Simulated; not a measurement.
# YSe (rocksalt): exact exchange against the cheap answer, part 2 of 3

Aim: see how the gap and pressure of YSe (rocksalt) move with the amount and range of exact exchange, and what each run costs.

DFT at several levels, plane waves, PAW.

### 4 HSE06 form (screening 0.15 Å⁻¹)

input.yaml

```yaml
crystal:
  lattice:
    - [0.0, 2.8750011342, 2.8750011342]
    - [2.8750011342, 0.0, 2.8750011342]
    - [2.8750011342, 2.8750011342, 0.0]
  atoms:
    - { symbol: "Y", position: [0.5, 0.5, 0.5] }
    - { symbol: Se, position: [0.0, 0.0, 0.0] }
basis:
  ecutwfc: 420
  ecutrho_ratio: 4
kpoints:
  mp_grid: { grid: [6, 6, 6] }
hamiltonian:
  xc: { preset: hse06, exx: { coeff: 0.25, omega: 0.15 } }
scf:
  occupations: { method: gaussian, width: 0.05 }
  n_extra_bands: 9
output:
  forces: true
  stress: true
  eigenvalues: true
  populations: true
  dos: { projected: true, de: 0.02 }
  write_density: true
  write_potential: true
  elf: true
  volumetric_format: npy
```

Launch:

```bash
$ dft run input.yaml --threads 4 --pin off --max-ram 8192MiB --backend cpu --events-out ev --progress --plain --runs-dir out
```

Output:

```text
Warning: output.stress: scf.convergence.dr2_threshold = 1e-7 eV (the SCF's general default) is looser than the 2e-10 eV advised for a printed stress (1e-10 eV for each atom of the cell: 2). What an SCF threshold leaves in a stress goes as its square root, and in the free energy as the threshold itself, and one threshold admits the most on a small cell: of the crystals measured, under no hybrid functional and no lock of the moments, on runs that ended without the residual-converged pass, on stresses that held no estimate of that error, the worst erred by over 100 MPa in a component at 1e-7 eV an atom and by under 5 at 1e-10. Set scf.convergence.dr2_threshold to 2e-10 eV or tighter. The threshold is an SCF's pass mark: one that does not reach it within its budget of iterations ends unconverged, or closes short of it on a stop that the run arms, and scf.convergence.dr2_threshold's page says what that costs each kind of run
Warning: output.stress: scf.exx.energy_threshold = 1e-6 eV is looser than the 2e-8 eV advised for a stress under a hybrid functional (1e-8 eV for each atom of the cell: 2). Every SCF of the exchange loop can meet its threshold on dr2 while the loop round them stops early: no threshold on dr2 bounds what that leaves in the stress. Set scf.exx.energy_threshold to 2e-8 eV or tighter. The threshold is the loop's pass mark: a loop that does not reach it within its budget of cycles ends unconverged, and scf.exx.energy_threshold's page has the law
Warning: RAYON_NUM_THREADS=4 ignored (pool sized by the plan → 4); use --threads N
scf.n_extra_bands = 9 over 14 filled bands (N_el = 27.0): the run solves 23 bands
Engine: dft, aarch64-unknown-linux-gnu
Pseudopotentials: kind: paw
Pseudopotential: Y, paw, valence charge 11, recommended cutoff 420 eV (normal), Y.paw
Pseudopotential: Se, paw, valence charge 16, recommended cutoff 420 eV (normal), Se.paw
Functional definition: unnamed
  parameter a_1 = 0.25
  parameter omega_1 = 0.15/angstrom
  exchange = pbe_x + (-a_1)*pbe_x_sr(omega_1) + a_1*exact_x_sr(omega_1)
  correlation = pbe_c
Crystal: 2 atoms, lattice volume = 47.527 Å³
Basis set: ecut = 420 eV, 941 PW (Γ), exchange–correlation on 60×60×60 points (8 copies of the dense FFT grid, shifted against one another)
Bands: 23, of which v1, the nominal top of the filled ones, is band 14 counted from 1 (13 counted from 0)
Symmetry: 48 space group operations
Space group: Fm-3m (ITA 225), of the structure as read, at distance tolerance 3.6e-5 Å
k-points: 16 of 216
Non-local potential: Y, projectors of the file, l = 0: 3, l = 1: 2, l = 2: 2, l = 3: 1
Non-local potential: Se, projectors of the file, l = 0: 2, l = 1: 2, l = 2: 3, l = 3: 1
PAW form: soft (Blöchl's): semilocal exchange-correlation on the pseudo side does not see the compensation charge
PAW frozen core: Y, regenerated for the run's functional, and the local potential with it (the file was generated under x = pbe(κ = 0.804, μ = 0.2195149727645171), c = pbe(β = 0.06672455060314922))
PAW frozen core: Se, regenerated for the run's functional, and the local potential with it (the file was generated under x = pbe(κ = 0.804, μ = 0.2195149727645171), c = pbe(β = 0.06672455060314922))
PAW one-centre angular grid: Y, 590 points (default); XC on 64 Gauss nodes
PAW one-centre angular grid: Se, 590 points (default); XC on 64 Gauss nodes
Initial density: superposition of atomic densities (neutral atoms: chi_scale 0, normalization atom), corrected by the library's trained network
Initial wavefunctions: pseudopotential atomic-orbital guess
Functional: x = pbe(κ = 0.804, μ = 0.2195149727645171), c = pbe(β = 0.06672455060314922), warm-up for x = pbe(κ = 0.804, μ = 0.2195149727645171) + 0.25 (exact − pbe) at short range (hse, ω = 0.15 Å⁻¹), c = pbe(β = 0.06672455060314922)
SCF iter   1: F=—  HF=-9321.327949 eV  |F-HF|=—  |Δ(HF+E_count)|=         —  Δρ=1.20e-3  dr2=6.77e-4  ethr=1.77e-3  ⟨swp⟩=7.2  Hψ=1553  notcnv=0
preconditioner: auto → none  [insulator: Δε(μ)=0.264 eV  Ē_g=11.731 eV  σ=0.050 eV  W_gap=0.75  n_scr=14 (ndim 8)  ℏωp=16.2 eV  f_vac=0.000  D(μ)=0.67/eV (n_scr^D=0)]
iter 2 solved again at ethr=2.28e-7 eV; its pass at ethr=2.51e-6 eV (dr2=6.15e-5 eV) is discarded
SCF iter   2: F=—  HF=-9321.327809 eV  |F-HF|=—  |Δ(HF+E_count)|=   1.40e-4  Δρ=3.76e-4  dr2=6.12e-5  ethr=2.28e-7  ⟨swp⟩=2.1  Hψ=1540  notcnv=0  defer=1
SCF iter   3: F=—  HF=-9321.327810 eV  |F-HF|=—  |Δ(HF+E_count)|=   9.74e-7  Δρ=9.40e-5  dr2=1.76e-6  ethr=2.27e-7  ⟨swp⟩=3.1  Hψ=660  notcnv=0
SCF iter   4: F=—  HF=-9321.327814 eV  |F-HF|=—  |Δ(HF+E_count)|=   3.56e-6  Δρ=3.23e-5  dr2=1.44e-7  ethr=6.52e-9  ⟨swp⟩=3.0  Hψ=712  notcnv=0
SCF iter   5: F=—  HF=-9321.327814 eV  |F-HF|=—  |Δ(HF+E_count)|=   4.94e-7  Δρ=3.85e-6  dr2=3.58e-9  ethr=5.35e-10  ⟨swp⟩=3.4  Hψ=735  notcnv=0
SCF iter   6: F=-9321.327814 eV  HF=-9321.327814 eV  |F-HF|=1.22e-10  |Δ(HF+E_count)|=   1.15e-9  Δρ=6.69e-7  dr2=7.77e-11  ethr=1.33e-11  ⟨swp⟩=3.0  Hψ=668  notcnv=0
SCF 1 converged in 6 iterations: F = -9321.327814 eV  dr2 = 7.77e-11
Initial density: handed on by an earlier stage of this run
Initial wavefunctions: those handed on with the density
Functional: x = pbe(κ = 0.804, μ = 0.2195149727645171) + 0.25 (exact − pbe) at short range (hse, ω = 0.15 Å⁻¹), c = pbe(β = 0.06672455060314922)
Exchange kernel: α = 0.2500, screened, ω = 0.1500 Å⁻¹, Wigner–Seitz truncation, v(0) = 1992.1137 eV·Å³, q-mesh 6×6×6, nearest image of the exchange supercell L = 24.40 Å, pair-density grid 15×15×15, without the augmentation charges, whose exchange is taken in its separable form by FFT convolution over the k-point mesh (sized by the pseudopotential files, 24×24×24 at the most), smooth part of the exact exchange by density-matrix convolution
Frozen-core exchange: fock
iter 1 solved again at ethr=8.39e-5 eV; its pass at ethr=1.00e-1 eV (dr2=2.27e-2 eV) is discarded
SCF iter   1: F=—  HF=-9325.521497 eV  |F-HF|=—  |Δ(HF+E_count)|=         —  Δρ=4.99e-3  dr2=2.42e-2  ethr=8.39e-5  ⟨swp⟩=4.1  Hψ=1788  notcnv=0
preconditioner: auto → none  [insulator: Δε(μ)=0.339 eV  Ē_g=10.993 eV  σ=0.050 eV  W_gap=0.75  n_scr=14 (ndim 8)  ℏωp=14.3 eV  f_vac=0.000  D(μ)=0.67/eV (n_scr^D=0)]
SCF iter   2: F=—  HF=-9325.512932 eV  |F-HF|=—  |Δ(HF+E_count)|=   8.57e-3  Δρ=2.61e-3  dr2=2.10e-3  ethr=8.39e-5  ⟨swp⟩=3.0  Hψ=920  notcnv=0
SCF iter   3: F=—  HF=-9325.512432 eV  |F-HF|=—  |Δ(HF+E_count)|=   5.00e-4  Δρ=1.14e-3  dr2=3.38e-4  ethr=7.25e-6  ⟨swp⟩=2.0  Hψ=588  notcnv=0
SCF iter   4: F=-9325.512396 eV  HF=-9325.512397 eV  |F-HF|=1.12e-6  |Δ(HF+E_count)|=   3.54e-5  Δρ=1.44e-4  dr2=5.31e-6  ethr=1.13e-6  ⟨swp⟩=3.0  Hψ=649  notcnv=0
SCF 2 stopped early in 4 iterations: F = -9325.512396 eV  dr2 = 5.31e-6
hybrid outer 1: dexx = +5.703e-3 eV, tail = 6.36e-5 eV
Exchange kernel: α = 0.2500, screened, ω = 0.1500 Å⁻¹, Wigner–Seitz truncation, v(0) = 1992.1137 eV·Å³, q-mesh 6×6×6, nearest image of the exchange supercell L = 24.40 Å, pair-density grid 15×15×15, without the augmentation charges, whose exchange is taken in its separable form by FFT convolution over the k-point mesh (sized by the pseudopotential files, 24×24×24 at the most), smooth part of the exact exchange by density-matrix convolution
Frozen-core exchange: fock
SCF iter   1: F=—  HF=-9325.512593 eV  |F-HF|=—  |Δ(HF+E_count)|=         —  Δρ=7.64e-5  dr2=7.43e-7  ethr=1.18e-6  ⟨swp⟩=4.2  Hψ=939  notcnv=0
preconditioner: auto → none  [insulator: Δε(μ)=0.338 eV  Ē_g=10.924 eV  σ=0.050 eV  W_gap=0.75  n_scr=14 (ndim 8)  ℏωp=14.3 eV  f_vac=0.000  D(μ)=0.67/eV (n_scr^D=0)]
SCF iter   2: F=—  HF=-9325.512594 eV  |F-HF|=—  |Δ(HF+E_count)|=   5.98e-7  Δρ=4.47e-5  dr2=2.93e-7  ethr=2.62e-9  ⟨swp⟩=4.6  Hψ=849  notcnv=0
SCF iter   3: F=—  HF=-9325.512594 eV  |F-HF|=—  |Δ(HF+E_count)|=   4.20e-8  Δρ=1.31e-5  dr2=2.16e-8  ethr=1.08e-9  ⟨swp⟩=2.6  Hψ=611  notcnv=0  defer=1
SCF iter   4: F=-9325.512594 eV  HF=-9325.512594 eV  |F-HF|=2.73e-10  |Δ(HF+E_count)|=   1.04e-9  Δρ=3.41e-6  dr2=1.50e-9  ethr=7.48e-11  ⟨swp⟩=4.2  Hψ=808  notcnv=0  defer=7
SCF 3 converged in 4 iterations: F = -9325.512594 eV  dr2 = 1.50e-9
  Residual-converged pass: ⟨swp⟩=3.0  Hψ=706  notcnv=0  max |occ|·‖R‖ = 2.4e-6 eV (tolerance 2.4e-6 eV)  dr2=1.51e-9  dr2_onsite=8.13e-10  max |Δocc| = 5.9e-26
hybrid outer 2: dexx = +5.969e-7 eV, tail = 2.10e-8 eV, Δε = 2.41e-3 eV (about 7.61e-5 eV left of the loop's levels)
hybrid SCF converged: 2 outer / 8 inner (+6 warm-up), last move |dexx| = 5.97e-7 eV, tail = 2.10e-8 eV
Stability not checked: this state was not tested for a lower state beside it, because the functional holds exact exchange (a hybrid, or Hartree-Fock), whose exchange loop this test does not read (fock_operator; see scf.lower_state_search)
Free energy (F): -9325.512594 eV
Frozen-core exchange: fock
Harris-Foulkes:  -9325.512594 eV  (|F-HF|=2.73e-10)
Internal energy: -9325.511762 eV  (E = F + TS)
E sigma→0 (E₀):  -9325.512178 eV
Entropy (-TS):   -0.000832 eV (-0.416 meV/atom)
Fermi energy:    13.007867 eV
--- Per-component energies (eV) ---
  E_band       = -506.820559
  E_kinetic    = 425.493257
  E_local      = -2897.405843  (includes V_loc(G=0)·N_el)
  E_nonlocal   = -547.274860
  E_hartree    = 1357.891443
  E_xc         = -221.820435
  E_vxc        = -237.189105  (∫ρ·V_xc dr)
  E_exx        = -98.584131  (= α·E_x^exact, valence–valence)
  E_paw        = -4697.733403  (= ΣΔE_a)
  E_vpaw       = 230.943247  (= ΣTr[D̂ρ^β])
  E_aug_tail   = -0.000572  (compensation charges beyond the density's cutoff)
  E_ewald      = -2644.624043
  E_core_change = -1.453177  (= ΣΔE_core)
  E_smearing   = -0.000832  (= −TS)
  E_closure    = 0.000003  (closes the sum)
  Σ components = -9325.512594   (vs F -9325.512594, Δ=-1.82e-12)
--- Forces (eV/Å), atoms counted from 1 ---
  atom   1  Y      0.00000000     0.00000000     0.00000000
  atom   2  Se    -0.00000000     0.00000000    -0.00000000
  max |Σ_I F_I| component: 2.00e-29 eV/Å
--- Stress (GPa, compression-positive) ---
       -0.691134      -0.000000      -0.000000
        0.000000      -0.691134      -0.000000
        0.000000       0.000000      -0.691134
  P = ⅓ Tr σ = -0.6911 GPa (-6.911 kbar)
--- Band table (eV; the first three rows and the last of 16) ---
  k-point 0: bands = ["-40.5844", "-40.5844", "-40.5768", "-40.5768", "-40.5768", "-34.4527", "-13.0681", "-13.0681", "-13.0681", "-4.2333", "9.0613", "9.0613", "9.0613", "12.7886", "12.7886", "12.7886", "13.8109", "13.8109", "13.9077", "19.3366", "25.7357", "25.7357", "25.7357"]
  k-point 1: bands = ["-40.5843", "-40.5843", "-40.5768", "-40.5768", "-40.5768", "-34.4480", "-13.1544", "-13.0722", "-13.0722", "-3.9610", "7.5649", "8.3652", "8.3652", "12.9840", "13.3353", "13.3353", "14.9939", "14.9939", "15.4662", "20.4263", "23.2871", "23.9233", "23.9233"]
  k-point 2: bands = ["-40.5843", "-40.5843", "-40.5767", "-40.5767", "-40.5767", "-34.4386", "-13.3197", "-13.0806", "-13.0806", "-3.3709", "5.6279", "7.4356", "7.4356", "13.6146", "14.6200", "14.6200", "16.9570", "17.3855", "17.3855", "20.8427", "21.0323", "21.0323", "24.4129"]
  k-point 15: bands = ["-40.5847", "-40.5842", "-40.5767", "-40.5765", "-40.5765", "-34.4264", "-13.2705", "-13.1981", "-13.1734", "-3.3756", "6.4799", "7.0258", "7.1852", "12.3058", "15.3624", "15.5016", "16.4982", "16.6864", "18.3426", "20.7108", "22.0753", "22.8924", "24.7747"]
--- Löwdin populations: 2 sites ---
  site symbol       q [e]
     0      Y     10.5988
     1     Se     16.3195
  spilling = 0.003024 (of n_electrons = 27.000000)
```

Run time: 11 s. Hardware: 4 threads of Arm Neoverse V2, shared host; peak memory 1.5 GiB.

This gives: volume 23.764 Å³/atom, pressure -0.69 GPa, no gap.

The density of states, summed over windows 1 eV wide (Fermi level at zero):

```csv
from,to,total,Y 4d,Se 4p,Y 5s
-7,-6,1.20,0.18,0.90,0.07
-6,-5,3.29,0.69,2.51,0.01
-5,-4,0.45,0.06,0.38,0.00
-4,-3,0.00,0.00,0.00,0.00
-3,-2,0.02,0.02,0.00,0.00
-2,-1,0.26,0.22,0.02,0.00
-1,0,0.65,0.53,0.06,0.01
0,1,1.19,0.93,0.09,0.05
1,2,1.37,1.09,0.06,0.07
2,3,2.82,2.21,0.18,0.19
3,4,3.19,2.02,0.26,0.33
4,5,1.00,0.43,0.13,0.12
5,6,1.24,0.29,0.15,0.19
```

Below -7 eV the file holds 1.1 more states, down to its end at -10 eV.

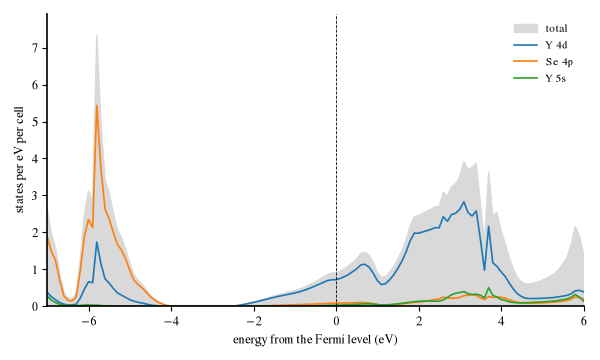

Total and projected density of states, in bins of 0.1 eV; the range shown is -7 to 6 eV.

The projection uses the shells of the potentials' files: it has no valence p orbitals on Y, so such weight is missing from the shares.

Axes a, b and c in the maps are those of this run's conventional cell (a, b, c = 5.750, 5.750, 5.750 Å).

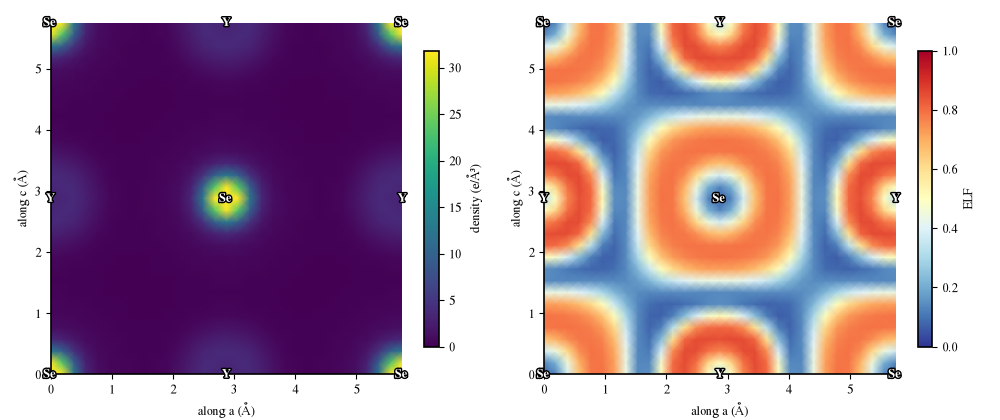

Density (left) and ELF (right) in a lattice plane of the grid's cell (edges 5.75 and 5.75 Å, at 0.000 of the third edge), which holds Y and Se. Only atoms in the plane are labelled; the density scale stops at 31.83 e/Å³. Both are smooth fields of the valence electrons: close to the nuclei they are not physical.

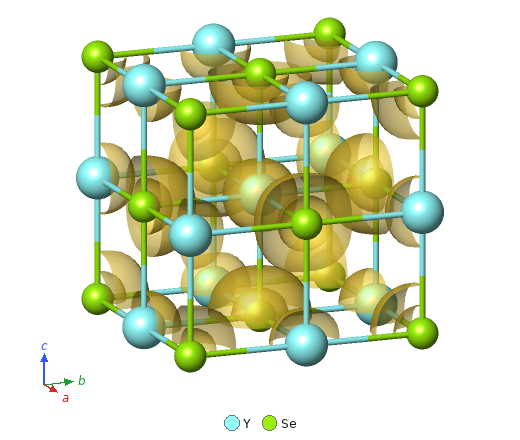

Surface of ELF = 0.73, drawn in one cell.

The highest ELF values outside the cores: 0.79 in the shell around Se, 0.9 Å from Se.

(Continued in part 3 of 3.)
